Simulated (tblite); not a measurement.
Geometry relaxation, with input and output: C$_{4}$H$_{9}$FNSi$_{2}$

- system: C$_{4}$H$_{9}$FNSi$_{2}$, multiplicity 2
- method: GFN2-xTB geometry optimisation, gas phase (tblite 0.8.0)

It belongs to a series of runs on one base structure; here: H removed from sp3 C.

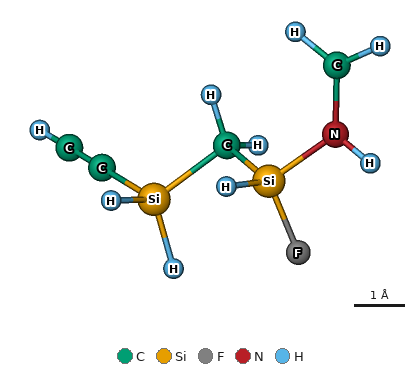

Figure 1. The input geometry (ball-and-stick view, seen at a tilt).

Summary:

- outcome: converged
- total energy: −658.3220 eV
- hardware: 1 CPU thread, shared host
- wall time: 0.91 s
- peak memory: 0.18 GiB

Input:
```
{"job": {"kind": "relax", "xc": "GFN2-xTB", "basis": "xTB"}, "charge": 0, "multiplicity": 2}
C     -4.188500     1.352400    -0.513600
C     -3.292800     0.666300    -0.155900
Si    -1.854500    -0.426400     0.429100
C     -0.265100     0.171000    -0.293900
Si     1.007200    -0.947600     0.431600
F      0.809500    -2.433700    -0.138000
N      2.568900    -0.479400    -0.058400
C      3.280000     0.775600     0.224000
H     -5.001400     1.965300    -0.836700
H     -1.823700    -0.372700     1.914500
H     -2.158200    -1.823400     0.023200
H     -0.086100     1.204500    -0.009600
H     -0.283900     0.113800    -1.368600
H      1.010200    -0.975100     1.901900
H      3.175400    -1.288100    -0.092100
H      2.743400     1.674700     0.530600
H      4.352600     0.834700     0.094500
```

The first line tells a small driver script what to run in tblite; the rest is the geometry in Å.

Launch command:
```bash
OMP_NUM_THREADS=1 python <driver script> task.json out
```

The program's output:
```
step      E/eV     max force
  0    -657.79073    3.310
  1    -657.84573    6.515
  2    -658.05993    1.567
  3    -658.11144    0.867
  4    -658.14214    0.574
  5    -658.18375    0.452
  6    -658.20793    0.440
  7    -658.23394    0.254
  8    -658.24166    0.217
  9    -658.24996    0.260
 10    -658.25782    0.264
 11    -658.26427    0.182
 12    -658.26822    0.143
 13    -658.27135    0.141
 14    -658.27448    0.148
 15    -658.27716    0.124
 16    -658.27893    0.099
 17    -658.28048    0.102
 18    -658.28267    0.171
 19    -658.28543    0.179
 20    -658.28793    0.111
 21    -658.28970    0.090
 22    -658.29127    0.103
 23    -658.29341    0.165
 24    -658.29606    0.167
 25    -658.29800    0.099
 26    -658.29883    0.061
 27    -658.29930    0.058
 28    -658.29991    0.071
 29    -658.30069    0.089
 30    -658.30144    0.065
 31    -658.30199    0.060
 32    -658.30245    0.064
 33    -658.30298    0.081
 34    -658.30354    0.086
 35    -658.30396    0.049
 36    -658.30426    0.051
 37    -658.30463    0.062
 38    -658.30525    0.094
 39    -658.30614    0.114
 40    -658.30710    0.080
 41    -658.30793    0.070
 42    -658.30871    0.086
 43    -658.30976    0.132
 44    -658.31111    0.153
 45    -658.31225    0.102
 46    -658.31295    0.052
 47    -658.31338    0.047
 48    -658.31380    0.078
 49    -658.31430    0.077
 50    -658.31488    0.054
 51    -658.31536    0.076
 52    -658.31573    0.064
 53    -658.31616    0.063
 54    -658.31678    0.061
 55    -658.31724    0.045
 56    -658.31758    0.045
 57    -658.31772    0.026
 58    -658.31778    0.017
 59    -658.31785    0.022
 60    -658.31795    0.035
 61    -658.31807    0.036
 62    -658.31816    0.023
 63    -658.31821    0.022
 64    -658.31827    0.022
 65    -658.31839    0.042
 66    -658.31856    0.055
 67    -658.31876    0.047
 68    -658.31890    0.026
 69    -658.31900    0.023
 70    -658.31909    0.029
 71    -658.31920    0.036
 72    -658.31928    0.022
 73    -658.31933    0.018
 74    -658.31937    0.013
 75    -658.31942    0.024
 76    -658.31949    0.029
 77    -658.31958    0.022
 78    -658.31963    0.014
 79    -658.31965    0.012
 80    -658.31967    0.013
 81    -658.31972    0.019
 82    -658.31979    0.024
 83    -658.31992    0.028
 84    -658.32007    0.026
 85    -658.32018    0.023
 86    -658.32024    0.020
 87    -658.32030    0.021
 88    -658.32039    0.024
 89    -658.32051    0.027
 90    -658.32062    0.030
 91    -658.32071    0.030
 92    -658.32080    0.027
 93    -658.32090    0.024
 94    -658.32102    0.029
 95    -658.32115    0.026
 96    -658.32123    0.025
 97    -658.32129    0.024
 98    -658.32135    0.021
 99    -658.32142    0.033
100    -658.32151    0.022
101    -658.32160    0.025
102    -658.32167    0.017
103    -658.32171    0.017
104    -658.32174    0.015
105    -658.32181    0.024
106    -658.32188    0.040
107    -658.32194    0.059
108    -658.32199    0.020
109    -658.32201    0.009
```

Trajectory as extended XYZ (Å, eV, eV/Å), 6 of the 110 frames kept, from step=0 to step=109:
```
17
Properties=species:S:1:pos:R:3:forces:R:3 step=0 energy=-657.79073
C    -4.1885    1.3524   -0.5136   -1.9400   1.4690  -0.7740
C    -3.2928    0.6663   -0.1559    2.2790  -1.6770   0.8860
Si   -1.8545   -0.4264    0.4291   -2.1960  -0.1320   0.3360
C    -0.2651    0.1710   -0.2939    0.0920   0.6020  -0.1470
Si    1.0072   -0.9476    0.4316    0.3730   0.2000   0.8710
F     0.8095   -2.4337   -0.1380    0.0870  -0.1390   0.0160
N     2.5689   -0.4794   -0.0584    2.2140   2.4180   0.4530
C     3.2800    0.7756    0.2240   -1.1400  -1.8220  -0.3880
H    -5.0014    1.9653   -0.8367    0.4000  -0.2990   0.1580
H    -1.8237   -0.3727    1.9145   -0.0250   0.0600  -0.2750
H    -2.1582   -1.8234    0.0232    0.0510   0.3220   0.0390
H    -0.0861    1.2045   -0.0096    0.0690   0.0340  -0.0960
H    -0.2839    0.1138   -1.3686    0.0390   0.0700  -0.3930
H     1.0102   -0.9751    1.9019   -0.2560  -0.2710  -0.1280
H     3.1754   -1.2881   -0.0921    0.4010   0.3630  -0.2220
H     2.7434    1.6747    0.5306    0.0630  -0.8910  -0.3000
H     4.3526    0.8347    0.0945   -0.5090  -0.3080  -0.0350
17
Properties=species:S:1:pos:R:3:forces:R:3 step=22 energy=-658.29127
C    -4.2304    1.3847   -0.5377    0.0820  -0.0510   0.0200
C    -3.3247    0.6817   -0.1733   -0.0320   0.0310  -0.0100
Si   -1.9811   -0.4317    0.4504    0.0410   0.0030  -0.0390
C    -0.2886    0.1430   -0.2267   -0.0060  -0.0120   0.0330
Si    1.1031   -0.9038    0.5035   -0.0660  -0.0220   0.0640
F     1.0043   -2.3986   -0.1039    0.0150  -0.0260   0.0090
N     2.7051   -0.4670    0.0456   -0.0590  -0.0630  -0.0560
C     3.3192    0.7518    0.1572   -0.0170   0.0210   0.0050
H    -5.0175    2.0025   -0.8627   -0.0080   0.0190  -0.0190
H    -1.9829   -0.3337    1.9223   -0.0170  -0.0190  -0.0870
H    -2.2568   -1.7991   -0.0099   -0.0180   0.0490   0.0370
H    -0.1316    1.1934    0.0197   -0.0270  -0.0300  -0.0330
H    -0.2723    0.0716   -1.3164   -0.0480   0.0300   0.0660
H     0.9399   -1.0755    1.9456    0.0560  -0.0160   0.0110
H     3.3056   -1.2153   -0.2660    0.0750   0.0320  -0.0110
H     2.7248    1.5681    0.5049    0.0430   0.0700   0.0350
H     4.3770    0.8398    0.0300   -0.0140  -0.0140  -0.0250
17
Properties=species:S:1:pos:R:3:forces:R:3 step=44 energy=-658.31111
C    -4.1676    1.4269   -0.6104    0.0420  -0.0210   0.0170
C    -3.3039    0.6978   -0.2012   -0.0240   0.0310  -0.0260
Si   -2.0245   -0.4616    0.4588    0.0980  -0.0970   0.0660
C    -0.3000    0.0899   -0.1403    0.0240   0.0110   0.0170
Si    1.1280   -0.9312    0.5699   -0.0370   0.0200  -0.0170
F     1.0282   -2.4241   -0.0451    0.0300  -0.0020   0.0220
N     2.6804   -0.4340   -0.0007   -0.0280  -0.0390   0.0060
C     3.2985    0.7810    0.1510   -0.0110  -0.0160   0.0030
H    -4.9184    2.0682   -0.9672   -0.0640   0.0700  -0.0460
H    -2.0737   -0.3848    1.9266   -0.0170  -0.0140   0.0000
H    -2.3501   -1.8077   -0.0245    0.0230   0.0060   0.0080
H    -0.1594    1.1405    0.1137    0.0050   0.0010   0.0060
H    -0.2698    0.0386   -1.2312    0.0050  -0.0040   0.0340
H     1.0861   -1.1195    2.0208   -0.0290   0.0260  -0.0820
H     3.2708   -1.1448   -0.4074    0.0070   0.0230  -0.0060
H     2.7522    1.5692    0.6221    0.0140   0.0130   0.0000
H     4.3164    0.9074   -0.1523   -0.0360  -0.0080  -0.0040
17
Properties=species:S:1:pos:R:3:forces:R:3 step=65 energy=-658.31839
C    -4.0813    1.4505   -0.6588   -0.0080   0.0090  -0.0050
C    -3.2763    0.6836   -0.2009    0.0090  -0.0180  -0.0060
Si   -2.0297   -0.5020    0.4909   -0.0260   0.0300  -0.0130
C    -0.3128    0.0853   -0.0907    0.0070  -0.0090   0.0060
Si    1.1252   -0.9371    0.5855    0.0090  -0.0110   0.0120
F     1.0381   -2.4424    0.0011   -0.0040   0.0060  -0.0120
N     2.6566   -0.4292   -0.0252   -0.0020  -0.0010   0.0050
C     3.2810    0.7763    0.1695   -0.0050   0.0010   0.0100
H    -4.7875    2.1224   -1.0579    0.0160  -0.0120   0.0100
H    -2.1197   -0.4496    1.9559    0.0000  -0.0050   0.0150
H    -2.3274   -1.8433   -0.0192    0.0010  -0.0050   0.0010
H    -0.1776    1.1291    0.1918   -0.0120   0.0020   0.0050
H    -0.2899    0.0639   -1.1818    0.0080   0.0070   0.0000
H     1.0988   -1.0999    2.0362    0.0020   0.0040  -0.0170
H     3.2259   -1.1117   -0.5033    0.0020   0.0040   0.0110
H     2.7443    1.5455    0.6817   -0.0010   0.0080  -0.0090
H     4.2252    0.9707   -0.2921    0.0050  -0.0110  -0.0130
17
Properties=species:S:1:pos:R:3:forces:R:3 step=87 energy=-658.32030
C    -4.0656    1.4498   -0.6692    0.0020  -0.0120  -0.0120
C    -3.2695    0.6729   -0.2125   -0.0140   0.0100  -0.0030
Si   -2.0311   -0.5092    0.4957   -0.0080   0.0040  -0.0070
C    -0.3124    0.0996   -0.0605    0.0040  -0.0020   0.0050
Si    1.1245   -0.9377    0.5925   -0.0090  -0.0080   0.0110
F     1.0267   -2.4257   -0.0337    0.0030  -0.0060   0.0050
N     2.6574   -0.4289   -0.0135   -0.0130  -0.0020  -0.0050
C     3.2892    0.7753    0.1665    0.0020  -0.0010  -0.0040
H    -4.7648    2.1240   -1.0749    0.0000   0.0060   0.0050
H    -2.1524   -0.4682    1.9591    0.0160   0.0050   0.0130
H    -2.3143   -1.8520   -0.0184    0.0070  -0.0020  -0.0110
H    -0.1872    1.1371    0.2490    0.0000  -0.0040   0.0080
H    -0.2828    0.1063   -1.1518    0.0010   0.0060   0.0050
H     1.0936   -1.1405    2.0378    0.0030   0.0040  -0.0080
H     3.2379   -1.1287   -0.4514    0.0110  -0.0050  -0.0040
H     2.7317    1.5736    0.6085   -0.0060   0.0040  -0.0020
H     4.2122    0.9644   -0.3407    0.0010   0.0030   0.0040
17
Properties=species:S:1:pos:R:3:forces:R:3 step=109 energy=-658.32201
C    -4.0488    1.4457   -0.7004   -0.0020   0.0060   0.0010
C    -3.2602    0.6754   -0.2201    0.0070  -0.0050  -0.0040
Si   -2.0277   -0.5086    0.4966    0.0000  -0.0020   0.0000
C    -0.2993    0.1201   -0.0030   -0.0010  -0.0010   0.0030
Si    1.1257   -0.9564    0.6095    0.0020   0.0020   0.0000
F     1.0139   -2.4379   -0.0296   -0.0040   0.0020   0.0000
N     2.6462   -0.4407   -0.0224    0.0000   0.0000  -0.0050
C     3.2560    0.7802    0.1216    0.0020  -0.0010  -0.0040
H    -4.7407    2.1205   -1.1175   -0.0010  -0.0020   0.0030
H    -2.1692   -0.4977    1.9593   -0.0030   0.0030  -0.0020
H    -2.2912   -1.8414   -0.0531    0.0060  -0.0010  -0.0040
H    -0.1724    1.1352    0.3731   -0.0020  -0.0010   0.0010
H    -0.2535    0.1956   -1.0911   -0.0020  -0.0030   0.0040
H     1.1119   -1.1844    2.0512   -0.0020   0.0040   0.0030
H     3.2495   -1.1485   -0.4150    0.0020  -0.0020   0.0000
H     2.6715    1.5890    0.5068    0.0000  -0.0010   0.0020
H     4.1812    0.9659   -0.3834    0.0000   0.0000   0.0020
```

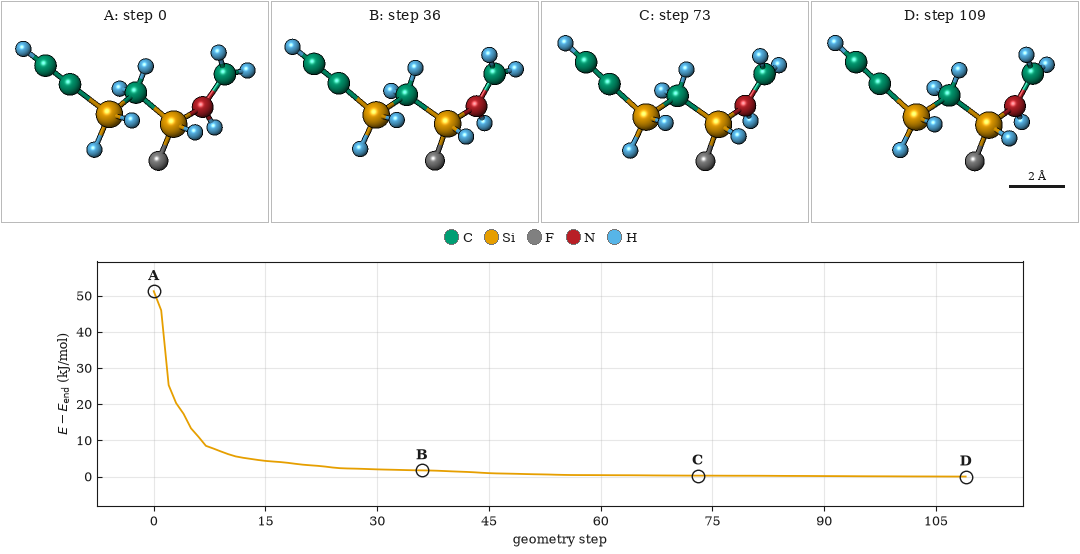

Figure 2. Frames of the relaxation (ball-and-stick view, seen at a tilt) above the curves, on which the letters mark them (steps are counted from 0).

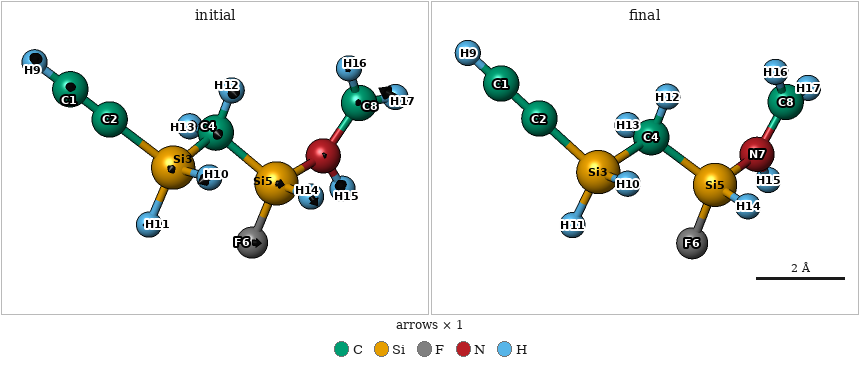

Figure 3. Before (left) and after (right) the relaxation, at one scale (ball-and-stick view, seen at a tilt). The black arrows give the displacements, at true length. The atom that moves furthest after the best rigid fit is H17 (0.53 Å). Largest moves by element: H 0.53 Å, C 0.30 Å, F 0.23 Å, Si 0.22 Å, N 0.09 Å. Among the contacts that change: N7–C8 1.470 → 1.372 Å, Si3–C4 1.845 → 1.906 Å, C2–Si3 1.899 → 1.853 Å, C4–Si5 1.843 → 1.888 Å. Among the angles that change: Si3–C4–Si5 104.1° → 114.3°, N7–Si5–H14 106.9° → 114.6°, Si5–N7–H15 109.9° → 117.4°. After 109 geometry steps the energy has fallen by 51.3 kJ/mol. Largest force component: 2.4 eV/Å at the start, 0.007 eV/Å at the end. (Atoms are counted from 1 in the order of the input.)

Hardware: one thread of Arm Neoverse V1. The machine was shared with other jobs.
